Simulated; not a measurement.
**CH₃GeNO (SMILES N#[C][GeH2][OH]): density, localisation and related maps**

```xyz
7

N     0.0841   -2.0779    1.9591
C    -0.0705   -1.1870    1.2106
Ge   -0.2871    0.2638   -0.0685
O     1.1094    0.2529   -1.1880
H    -1.6354    0.0205   -0.7890
H    -0.1849    1.6006    0.6838
H     1.1991   -0.6032   -1.6472
```

All numbers below come from RKS PBE-D4/def2-SVP.

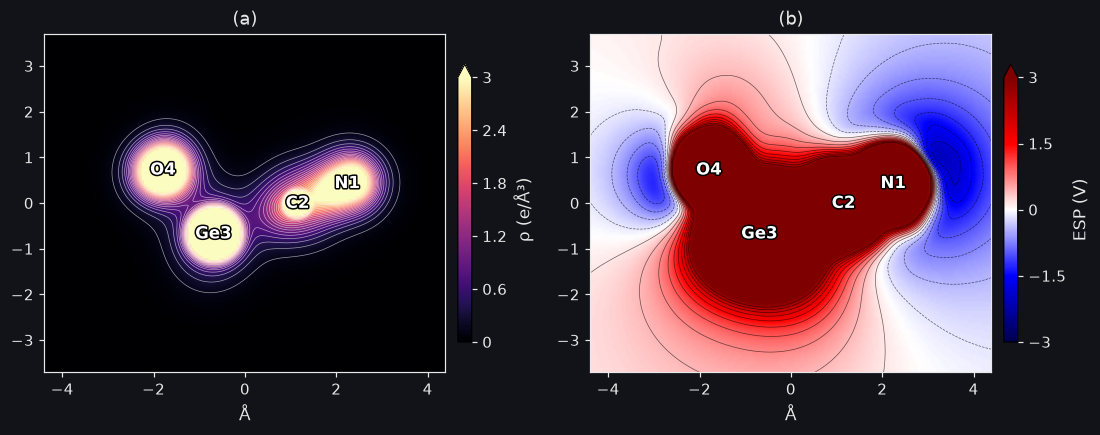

Figure 1. (a) electron density; (b) electrostatic potential on the plane of atoms C2, Ge3 and O4.

Q: What does the map show?

A: Atoms in the plane: N, C, Ge and O.
C–N (1.17 Å): ρ at the midpoint is about 3.4 e/Å³.
Ge–O (1.79 Å): ρ at the midpoint is about 0.93 e/Å³.
C–Ge (1.95 Å): ρ is about 0.83 e/Å³ halfway.
In this plane, outside the dense part of the molecule, the potential is most negative (−2.1 V) near N1.

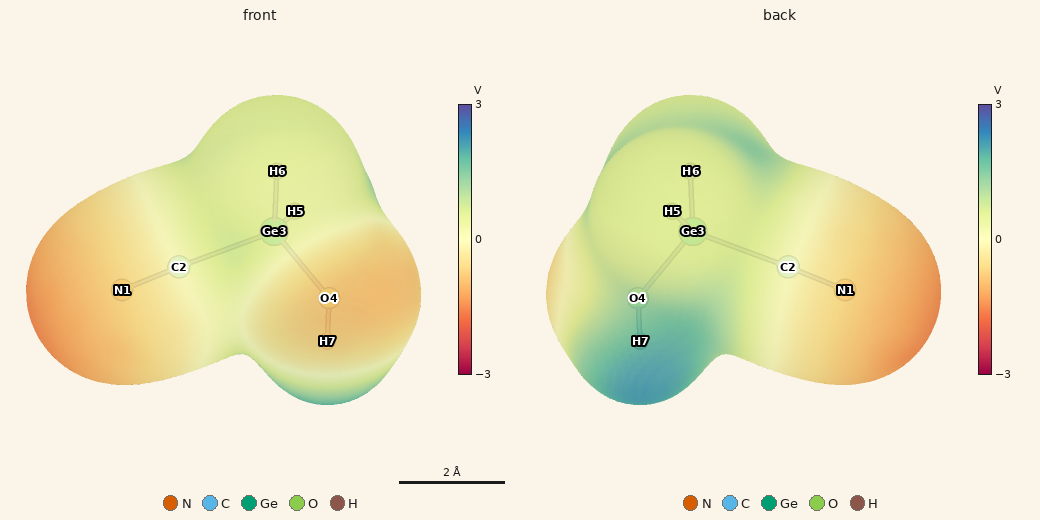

Figure 2. The molecular electrostatic potential painted on the density surface at 0.001 e/bohr³, seen from the front and from behind; the colour scale runs from red (negative) to blue (positive).

Q: Where is the surface potential most negative and most positive?

A: The most negative region (about −1.5 V, or −35 kcal/mol for a unit charge) lies over N1, the most positive (about +2.2 V, or +51 kcal/mol for a unit charge) over H7. N1 is a likely acceptor of a hydrogen bond.

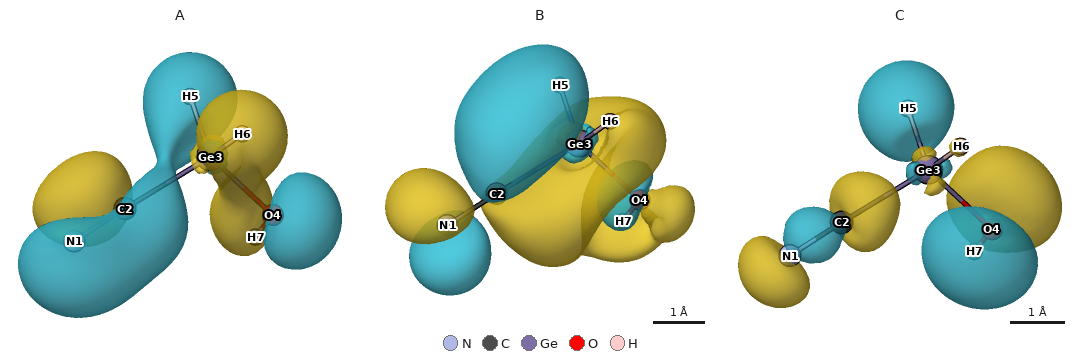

Figure 3. Three frontier orbitals at ±0.08 Å⁻³ᐟ² (yellow and cyan are the two phases), in no order.

Q: Order the three orbitals by energy and name them.

A: A is the HOMO−1 (−8.16 eV). Its weight (Hirshfeld) is mainly on N1 (about 35 %), C2 (about 20 %), O4 (about 20 %), Ge3 (about 10 %) and H5 (about 5 %). C is the HOMO (−7.41 eV). Its weight (Hirshfeld) is mainly on O4 (about 70 %), Ge3 (about 10 %) and H5 (about 5 %); largely a lone pair of O4. B is the LUMO (−1.88 eV). It lies mainly on Ge3 (about 35 %), N1 (about 25 %), C2 (about 20 %) and O4 (about 10 %).

Q: What is the HOMO–LUMO gap?

A: 5.53 eV between the orbital energies.

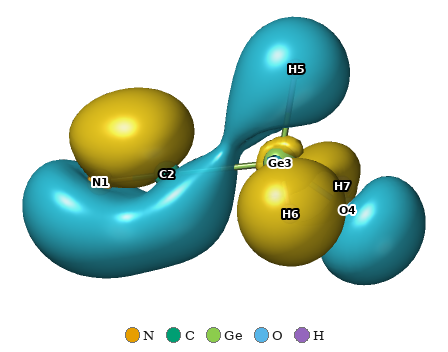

Figure 4. The HOMO−1 at ±0.08 Å⁻³ᐟ² (yellow and cyan are the two phases), seen from one side.

Q: Where does this orbital lie, and at what energy?

A: It lies mainly on N1 (about 35 %), C2 (about 20 %), O4 (about 20 %), Ge3 (about 10 %) and H5 (about 5 %). Its energy is −8.16 eV.

The PBE-D4/def2-SVP relaxation behind this (7 atoms in its input) took 9.9 s (wall time) on one thread (processor not recorded). Command: `dft run input.yaml --threads 1 --pin off --max-ram 2048MiB --backend cpu --events-out ev --progress --plain --runs-dir out`. The program was a development build.
